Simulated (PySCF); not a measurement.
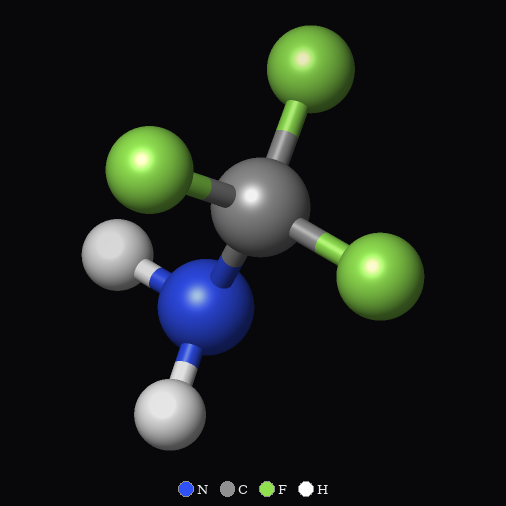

The picture comes from a calculation with PySCF.

Ball-and-stick drawing of a structure. Every bond is drawn as one stick, whatever its order.

> Which formula does it have?

CH2F3N, 7 atoms: 1 carbon, 2 hydrogen, 3 fluorine and 1 nitrogen.

> Name some functional groups or characteristic bonds that it holds.

Among them: primary amine, C–F bond.

> How many bonds of each kind are drawn?

3 C–F, 2 N–H, 1 C–N.

> Write the SMILES.

NC(F)(F)F

Timing: the PBE0-D3(BJ)/def2-SVP geometry optimisation behind this (7 atoms in its input) took 12 s (wall time) on one thread of Intel Xeon Platinum 8488C, with a peak memory of 0.33 GiB. The host was shared, so the time is rough.
